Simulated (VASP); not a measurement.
# Li(111): what the settings do to the work function, part 4 of 5

Wanted: the error that each setting leaves in the work function or ionisation potential of Li(111).

VASP 6.6.1, plane waves and PAW; the level of theory is named at each step.

So far. Step 9 (Another vacuum, vacuum width 24): Against the base run its depth below the vacuum changes by -0.00 eV and the energy by -0.0 meV an atom. Step 11 (A lower cutoff, ENCUT 210): Against the base run its depth below the vacuum changes by -0.00 eV and the energy by +0.8 meV an atom.

### 12. A lower cutoff, ENCUT 280

Level of this step: PBEsol; plane waves and PAW (Li) (VASP).

File INCAR:

```
SYSTEM = Li
PREC = Normal
ENCUT = 280
EDIFF = 1E-06
NELM = 120
ISMEAR = 1
SIGMA = 0.1
LREAL = .FALSE.
ALGO = Normal
GGA = PS
NBANDS = 16
LORBIT = 11
LWAVE = .FALSE.
LCHARG = .FALSE.
KPAR = 4
IDIPOL = 3
LDIPOL = .TRUE.
DIPOL = 0.5 0.5 0.5
LVHAR = .TRUE.
LVACPOTAV = .TRUE.
```

File POSCAR:

```
Li
1.0
    4.9356053327      0.0000000000      0.0000000000
    2.4678026663      4.2743596012      0.0000000000
    0.0000000000      0.0000000000     28.0747621974
Li
11
Direct
    0.6666666667      0.6666666667      0.3205726174
    0.0000000000      0.0000000000      0.3564580939
    0.3333333333      0.3333333333      0.3923435704
    0.6666666667      0.6666666667      0.4282290470
    0.0000000000      0.0000000000      0.4641145235
    0.3333333333      0.3333333333      0.5000000000
    0.6666666667      0.6666666667      0.5358854765
    0.0000000000      0.0000000000      0.5717709530
    0.3333333333      0.3333333333      0.6076564296
    0.6666666667      0.6666666667      0.6435419061
    0.0000000000      0.0000000000      0.6794273826
```

File KPOINTS:

```
Automatic mesh
0
Gamma
6 6 1
0 0 0
```

PAW data sets: Li (PBE family, release 64).

On the command line:

```sh
> mpirun -np 4 vasp_std
```

Log:

```text
[... set-up lines as in an earlier step ...]
 entering main loop
       N       E                     dE             d eps       ncg     rms          rms(c)
DAV:   1    -0.560406739105E+01   -0.56041E+01   -0.16798E+03   224   0.235E+02
DAV:   2    -0.211970446985E+02   -0.15593E+02   -0.14336E+02   352   0.418E+01
DAV:   3    -0.222154522685E+02   -0.10184E+01   -0.10058E+01   288   0.112E+01
DAV:   4    -0.222645896990E+02   -0.49137E-01   -0.49115E-01   360   0.275E+00
[...]
DAV:  20    -0.200183732271E+02   -0.50139E-05   -0.30034E-07   240   0.110E-03    0.203E-04
DAV:  21    -0.200183783029E+02   -0.50758E-05   -0.46237E-07   224   0.979E-04    0.430E-05
DAV:  22    -0.200183784994E+02   -0.19648E-06   -0.95669E-09   256   0.305E-04
 [... a notice as in an earlier step ...]

   1 F= -.20018378E+02 E0= -.20018074E+02  d E =-.912201E-03
```

Elapsed: 7 s, on 4 MPI ranks of Intel Xeon 6975P-C (Granite Rapids), shared host; peak memory 0.79 GiB.

From OUTCAR (step 12):

```text
  Total       -1.2497699     -1.2497699     -1.2204248      0.0000000      0.0000000      0.0000000
  in kB       -3.3807502     -3.3807502     -3.3013689      0.0000000      0.0000000      0.0000000
  external PRESSURE =      -3.3542898 kB  Pullay stress =       0.0000000 kB

 POSITION                                       TOTAL-FORCE (eV/Angst)
 -----------------------------------------------------------------------------------
      4.93561      2.84957      9.00000        -0.000000      0.000000      0.044668
      0.00000      0.00000     10.00748        -0.000000     -0.000000      0.206566
      2.46780      1.42479     11.01495        -0.000000     -0.000000     -0.093769
      4.93561      2.84957     12.02243        -0.000000     -0.000000     -0.087585
      0.00000      0.00000     13.02990        -0.000000     -0.000000      0.010349
      2.46780      1.42479     14.03738         0.000000     -0.000000     -0.000000
      4.93561      2.84957     15.04486         0.000000      0.000000     -0.010349
      0.00000      0.00000     16.05233         0.000000      0.000000      0.087585
      2.46780      1.42479     17.05981         0.000000      0.000000      0.093769
      4.93561      2.84957     18.06729         0.000000     -0.000000     -0.206566
      0.00000      0.00000     19.07476         0.000000     -0.000000     -0.044668
 -----------------------------------------------------------------------------------
    total drift:                                0.000006      0.000003     -0.000004

  FREE ENERGIE OF THE ION-ELECTRON SYSTEM (eV)
  ---------------------------------------------------
  free  energy   TOTEN  =       -20.0183784994 eV

  energy  without entropy=      -20.0174662980  energy(sigma->0) =      -20.01807443

[... 1 part as in an earlier step ...]

[... 2 further parts left out ...]
[key lines of the parts left out:]
E-fermi :  -1.4448
```

This step gave:

| Property | Result |
| --- | --- |
| free energy (TOTEN) | -20.02 eV |
| energy at zero smearing | -20.02 eV |
| Fermi energy | -1.445 eV |
| work functions of the upper and lower face | 2.778, 2.778 eV |
| highest filled level below the vacuum | 2.778 eV |

Against the base run its depth below the vacuum changes by -0.00 eV and the energy by +0.0 meV an atom.

### 13. Another smearing width, SIGMA 0.02

The width trades sharpness at the Fermi level against the mesh needed.

Changes to INCAR since step 12:

```diff
@@ -2,3 +2,3 @@
 PREC = Normal
-ENCUT = 280
+ENCUT = 350
 EDIFF = 1E-06
@@ -6,3 +6,3 @@
 ISMEAR = 1
-SIGMA = 0.1
+SIGMA = 0.02
 LREAL = .FALSE.
```

POSCAR is that of step 12.

KPOINTS is that of step 12.

On the command line:

```sh
> mpirun -np 4 vasp_std
```

Log:

```text
[... set-up lines as in an earlier step ...]
 entering main loop
       N       E                     dE             d eps       ncg     rms          rms(c)
DAV:   1    -0.547080602553E+01   -0.54708E+01   -0.18534E+03   224   0.274E+02
DAV:   2    -0.212886892106E+02   -0.15818E+02   -0.14522E+02   336   0.442E+01
DAV:   3    -0.222191279963E+02   -0.93044E+00   -0.91911E+00   304   0.110E+01
DAV:   4    -0.222643906890E+02   -0.45263E-01   -0.45255E-01   368   0.274E+00
[...]
DAV:  20    -0.200162892288E+02   -0.43987E-05   -0.27408E-07   256   0.112E-03    0.147E-04
DAV:  21    -0.200162921188E+02   -0.28900E-05   -0.26218E-07   208   0.820E-04    0.345E-05
DAV:  22    -0.200162922120E+02   -0.93212E-07   -0.54324E-09   264   0.248E-04
 [... a notice as in an earlier step ...]

   1 F= -.20016292E+02 E0= -.20015864E+02  d E =-.128435E-02
```

Wall time 11 s (4 MPI ranks); peak memory 1 GiB.

Parts of OUTCAR (step 13):

```text
  Total       -1.2020793     -1.2020793     -1.2916562      0.0000000      0.0000000      0.0000000
  in kB       -3.2517423     -3.2517423     -3.4940567      0.0000000      0.0000000      0.0000000
  external PRESSURE =      -3.3325138 kB  Pullay stress =       0.0000000 kB

 POSITION                                       TOTAL-FORCE (eV/Angst)
 -----------------------------------------------------------------------------------
      4.93561      2.84957      9.00000        -0.000000      0.000000      0.046689
      0.00000      0.00000     10.00748         0.000000      0.000000      0.210994
      2.46780      1.42479     11.01495        -0.000000     -0.000000     -0.094038
      4.93561      2.84957     12.02243        -0.000000     -0.000000     -0.084305
      0.00000      0.00000     13.02990        -0.000000     -0.000000      0.012731
      2.46780      1.42479     14.03738        -0.000000     -0.000000     -0.000000
      4.93561      2.84957     15.04486        -0.000000     -0.000000     -0.012731
      0.00000      0.00000     16.05233        -0.000000     -0.000000      0.084305
      2.46780      1.42479     17.05981         0.000000      0.000000      0.094038
      4.93561      2.84957     18.06729        -0.000000     -0.000000     -0.210994
      0.00000      0.00000     19.07476         0.000000     -0.000000     -0.046689
 -----------------------------------------------------------------------------------
    total drift:                                0.000000      0.000000      0.000000

  FREE ENERGIE OF THE ION-ELECTRON SYSTEM (eV)
  ---------------------------------------------------
  free  energy   TOTEN  =       -20.0162922120 eV

  energy  without entropy=      -20.0150078599  energy(sigma->0) =      -20.01586409

[... 2 parts as in an earlier step ...]

[... 1 further part left out ...]
[key lines of the parts left out:]
E-fermi :  -1.4196
```

Numbers from this step:

- Fermi energy: -1.420 eV
- vacuum levels: 1.329, 1.329 eV
- work functions of the upper and lower face: 2.749, 2.749 eV
- highest filled level below the vacuum: 2.749 eV

Against the base run its depth below the vacuum changes by -0.03 eV and the energy by +0.2 meV an atom.

### 14. Another smearing width, SIGMA 0.4

Changes to INCAR since step 13:

```diff
@@ -6,3 +6,3 @@
 ISMEAR = 1
-SIGMA = 0.02
+SIGMA = 0.4
 LREAL = .FALSE.
```

POSCAR is that of step 13.

KPOINTS is that of step 13.

On the command line:

```sh
> mpirun -np 4 vasp_std
```

Log:

```text
[... set-up lines as in an earlier step ...]
 entering main loop
       N       E                     dE             d eps       ncg     rms          rms(c)
DAV:   1    -0.548098238076E+01   -0.54810E+01   -0.18534E+03   224   0.274E+02
DAV:   2    -0.212821399556E+02   -0.15801E+02   -0.14491E+02   336   0.442E+01
DAV:   3    -0.222159052331E+02   -0.93377E+00   -0.92024E+00   304   0.110E+01
DAV:   4    -0.222609675624E+02   -0.45062E-01   -0.45054E-01   368   0.274E+00
[...]
DAV:  21    -0.200241900245E+02   -0.37662E-05   -0.28666E-07   224   0.103E-03    0.219E-04
DAV:  22    -0.200241914840E+02   -0.14595E-05   -0.12462E-07   232   0.641E-04    0.322E-05
DAV:  23    -0.200241915125E+02   -0.28532E-07   -0.70748E-09   264   0.308E-04
 [... a notice as in an earlier step ...]

   1 F= -.20024192E+02 E0= -.20018459E+02  d E =-.171980E-01
```

It took 10 s on 4 MPI ranks; peak memory 1 GiB; 39 s of CPU time.

OUTCAR, selected parts (step 14):

```text
  Total       -1.3798964     -1.3798964     -1.0380734      0.0000000      0.0000000      0.0000000
  in kB       -3.7327550     -3.7327550     -2.8080905      0.0000000      0.0000000      0.0000000
  external PRESSURE =      -3.4245335 kB  Pullay stress =       0.0000000 kB

 POSITION                                       TOTAL-FORCE (eV/Angst)
 -----------------------------------------------------------------------------------
      4.93561      2.84957      9.00000        -0.000000     -0.000000      0.022160
      0.00000      0.00000     10.00748         0.000000      0.000000      0.191913
      2.46780      1.42479     11.01495         0.000000      0.000000     -0.082468
      4.93561      2.84957     12.02243         0.000000      0.000000     -0.068300
      0.00000      0.00000     13.02990         0.000000     -0.000000      0.019153
      2.46780      1.42479     14.03738         0.000000     -0.000000      0.000000
      4.93561      2.84957     15.04486         0.000000     -0.000000     -0.019153
      0.00000      0.00000     16.05233        -0.000000     -0.000000      0.068300
      2.46780      1.42479     17.05981        -0.000000     -0.000000      0.082468
      4.93561      2.84957     18.06729        -0.000000     -0.000000     -0.191913
      0.00000      0.00000     19.07476         0.000000      0.000000     -0.022160
 -----------------------------------------------------------------------------------
    total drift:                                0.000000      0.000000      0.000000

  FREE ENERGIE OF THE ION-ELECTRON SYSTEM (eV)
  ---------------------------------------------------
  free  energy   TOTEN  =       -20.0241915125 eV

  energy  without entropy=      -20.0069934724  energy(sigma->0) =      -20.01845883

[... 2 parts as in an earlier step ...]

[... 1 further part left out ...]
[key lines of the parts left out:]
E-fermi :  -1.5279
```

Numbers from this step:

* electronic cycles: 23
* Fermi energy: -1.528 eV
* vacuum levels: 1.36, 1.36 eV
* work functions of the upper and lower face: 2.888, 2.888 eV
* highest filled level below the vacuum: 2.888 eV

Against the base run its depth below the vacuum changes by +0.11 eV and the energy by +0.0 meV an atom.

### 15. Cost and result by level

Times are for 4 MPI ranks of Intel Xeon 6975P-C (Granite Rapids), shared host. The series side by side:

```
no.                       run  electronic cycles  cutoff used less the lowest (eV)  pressure (GPa)  highest filled level below the vacuum (eV)  time  memory (GiB)
  1                  base run                 22                               140         -0.3355                                       2.778  11 s           1.0
  2    series over the cutoff                 22                                 0         -0.3418                                       2.777   5 s          0.65
  3    series over the cutoff                 22                                70         -0.3354                                       2.778   7 s          0.79
  4  series over the smearing                 22                               140         -0.3333                                       2.749  11 s           1.0
  5  series over the smearing                 23                               140         -0.3425                                       2.888  10 s           1.0
```

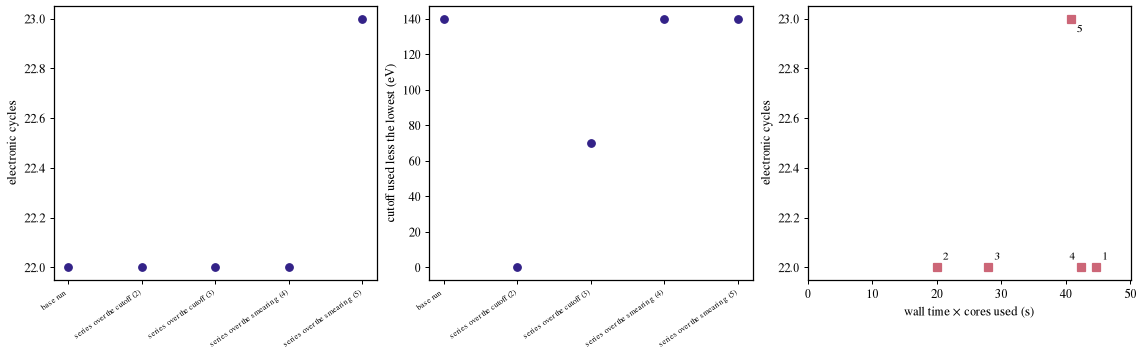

The series as plots; the last panel sets the first result against cost, with the runs numbered as in the table.

### 16. Another level, functional LDA, disp none

This step: LDA; plane waves and PAW (Li) (VASP 6.6.1).

Beside the numerical settings stands the choice of exchange and correlation.

Changes to INCAR since step 14:

```diff
@@ -6,6 +6,6 @@
 ISMEAR = 1
-SIGMA = 0.4
+SIGMA = 0.1
 LREAL = .FALSE.
 ALGO = Normal
-GGA = PS
+GGA = CA
 NBANDS = 16
```

POSCAR is that of step 14.

KPOINTS is that of step 14.

On the command line:

```sh
> mpirun -np 4 vasp_std
```

Log:

```text
[banner, memory and clock lines left out]
running    4 mpi-ranks, on    1 nodes
 distrk:  each k-point on    1 cores,    4 groups
 distr:  one band on    1 cores,    1 groups

 POSCAR found type information on POSCAR Li
 POSCAR found :  1 types and      11 ions
 [... a notice as in an earlier step ...]

 LDA part: xc-table for (Slater(with rela. corr.)+CA(PZ))
 , standard interpolation
 POSCAR, INCAR and KPOINTS ok, starting setup
 FFT: planning ... GRIDC
 FFT: planning ... GRID_SOFT
 FFT: planning ... GRID
 WAVECAR not read
 entering main loop
       N       E                     dE             d eps       ncg     rms          rms(c)
DAV:   1    -0.600827928116E+01   -0.60083E+01   -0.18568E+03   224   0.274E+02
DAV:   2    -0.218838629893E+02   -0.15876E+02   -0.14590E+02   336   0.443E+01
DAV:   3    -0.228491746102E+02   -0.96531E+00   -0.95346E+00   304   0.112E+01
DAV:   4    -0.228972234836E+02   -0.48049E-01   -0.48040E-01   360   0.277E+00
DAV:   5    -0.228987887137E+02   -0.15652E-02   -0.15652E-02   336   0.433E-01    0.222E+00
DAV:   6    -0.210241216141E+02    0.18747E+01   -0.54920E+00   240   0.442E+00    0.135E+00
DAV:   7    -0.207945467790E+02    0.22957E+00   -0.10151E+00   304   0.211E+00    0.701E-01
DAV:   8    -0.206196145283E+02    0.17493E+00   -0.32925E-01   288   0.133E+00    0.337E-01
DAV:   9    -0.206143358800E+02    0.52786E-02   -0.83777E-02   296   0.719E-01    0.164E-01
DAV:  10    -0.205966678495E+02    0.17668E-01   -0.68140E-02   288   0.517E-01    0.143E-01
DAV:  11    -0.205989801818E+02   -0.23123E-02   -0.11191E-02   304   0.227E-01    0.420E-02
DAV:  12    -0.205996041779E+02   -0.62400E-03   -0.23998E-03   272   0.117E-01    0.311E-02
DAV:  13    -0.206011540185E+02   -0.15498E-02   -0.69706E-04   264   0.615E-02    0.193E-02
DAV:  14    -0.206016211851E+02   -0.46717E-03   -0.47220E-04   280   0.483E-02    0.952E-03
DAV:  15    -0.206020094594E+02   -0.38827E-03   -0.21141E-04   256   0.274E-02    0.497E-03
DAV:  16    -0.206020785597E+02   -0.69100E-04   -0.19324E-05   264   0.111E-02    0.241E-03
DAV:  17    -0.206021246472E+02   -0.46088E-04   -0.14240E-05   296   0.687E-03    0.106E-03
DAV:  18    -0.206021333275E+02   -0.86803E-05   -0.30047E-06   312   0.347E-03    0.790E-04
DAV:  19    -0.206021576419E+02   -0.24314E-04   -0.16469E-06   272   0.224E-03    0.293E-04
DAV:  20    -0.206021640789E+02   -0.64370E-05   -0.38590E-07   248   0.103E-03    0.170E-04
DAV:  21    -0.206021685156E+02   -0.44367E-05   -0.42641E-07   232   0.851E-04    0.462E-05
DAV:  22    -0.206021686654E+02   -0.14980E-06   -0.75113E-09   272   0.229E-04
 [... a notice as in an earlier step ...]

   1 F= -.20602169E+02 E0= -.20601929E+02  d E =-.719127E-03
```

Run time: 8.2 s. Hardware: 4 MPI ranks; peak memory 0.84 GiB; 31 s of CPU time.

Parts of OUTCAR (step 16):

```text
   NELECT =      11.0000    total number of electrons

 dipolmoment           0.000000      0.000000     -0.000000 electrons x Angstroem

 E-fermi :  -1.5273

 k-point     1 :       0.0000    0.0000    0.0000
  band No.  band energies     occupation
      1      -4.8898      2.00000
      2      -4.4117      2.00000
      3      -3.6074      2.00000
      4      -2.6179      2.00000
      5      -1.6139      2.00981
      6      -0.5501     -0.00000
      7       0.5503      0.00000
      8       0.8013      0.00000
      9       0.8013      0.00000
     10       0.8869      0.00000
    ...

  Total       -2.2456084     -2.2456084     -2.1009982      0.0000000     -0.0000000      0.0000000
  in kB       -6.0745909     -6.0745909     -5.6834061      0.0000000     -0.0000000      0.0000000
  external PRESSURE =      -5.9441960 kB  Pullay stress =       0.0000000 kB

 POSITION                                       TOTAL-FORCE (eV/Angst)
 -----------------------------------------------------------------------------------
      4.93561      2.84957      9.00000        -0.000000     -0.000000      0.104108
      0.00000      0.00000     10.00748         0.000000      0.000000      0.237302
      2.46780      1.42479     11.01495         0.000000      0.000000     -0.083075
      4.93561      2.84957     12.02243         0.000000      0.000000     -0.095239
      0.00000      0.00000     13.02990         0.000000     -0.000000      0.012133
      2.46780      1.42479     14.03738         0.000000     -0.000000     -0.000000
      4.93561      2.84957     15.04486        -0.000000     -0.000000     -0.012133
      0.00000      0.00000     16.05233        -0.000000     -0.000000      0.095239
      2.46780      1.42479     17.05981        -0.000000     -0.000000      0.083075
      4.93561      2.84957     18.06729        -0.000000     -0.000000     -0.237302
      0.00000      0.00000     19.07476         0.000000      0.000000     -0.104108
 -----------------------------------------------------------------------------------
    total drift:                                0.000000      0.000000      0.000000

  FREE ENERGIE OF THE ION-ELECTRON SYSTEM (eV)
  ---------------------------------------------------
  free  energy   TOTEN  =       -20.6021686654 eV

  energy  without entropy=      -20.6014495382  energy(sigma->0) =      -20.60192896

 vacuum level on the upper side and lower side of the slab         1.315         1.315

[... 9 parts as in an earlier step ...]

[... 8 further parts left out ...]
```

The PAW data sets were made with PBE, though LDA sets exist; this is a small mismatch.

Numbers from this step:

| Property | Result |
| --- | --- |
| electronic cycles | 22 |
| free energy (TOTEN) | -20.60 eV |
| energy at zero smearing | -20.60 eV |
| Fermi energy | -1.527 eV |
| vacuum levels | 1.315, 1.315 eV |
| work functions of the upper and lower face | 2.842, 2.842 eV |
| highest filled level below the vacuum | 2.842 eV |

Force by atom:

| atom | x (eV/Å) | y (eV/Å) | z (eV/Å) | size |
| --- | --- | --- | --- | --- |
| Li1 | 0.000 | 0.000 | 0.104 | 0.104 |
| Li2 | 0.000 | 0.000 | 0.237 | 0.237 |
| Li3 | 0.000 | 0.000 | -0.083 | 0.083 |
| Li4 | 0.000 | 0.000 | -0.095 | 0.095 |
| Li5 | 0.000 | 0.000 | 0.012 | 0.012 |
| Li6 | 0.000 | 0.000 | 0.000 | 0.000 |
| Li7 | 0.000 | 0.000 | -0.012 | 0.012 |
| Li8 | 0.000 | 0.000 | 0.095 | 0.095 |
| Li9 | 0.000 | 0.000 | 0.083 | 0.083 |
| Li10 | 0.000 | 0.000 | -0.237 | 0.237 |
| Li11 | 0.000 | 0.000 | -0.104 | 0.104 |

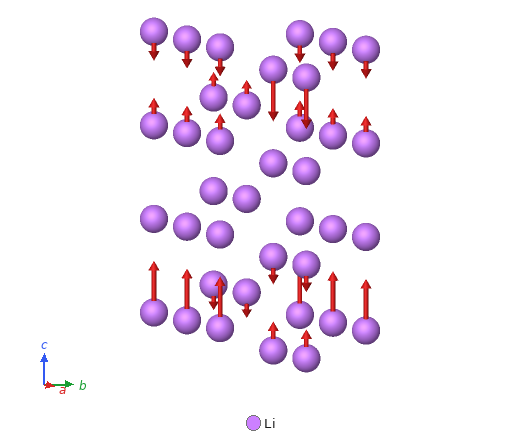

Force as arrows, the longest 0.237 eV/Å. 2×1×1 cells are drawn. Some periodic images of atoms are drawn too.

Against the base run its depth below the vacuum changes by +0.06 eV.

(Part 4 of 5 ends here.)

[Lines on the potential files, build, host, timing and source positions are cut from VASP's logs without a mark.]

[Logs are printed without paths, hosts, clocks, repeated set-up lines and the standing remarks that a program may print on its own settings, such as how far it seeks lower states.]

[Hosts, paths, dates, database ids (printed as entryN), source tags and the programs' standing remarks are cut or masked in the printed files.]

[Runs that stopped without an error message from VASP are left out.]

[In band tables of VASP the shares of atoms and orbitals are scaled to a sum of 1 inside the atoms' spheres.]
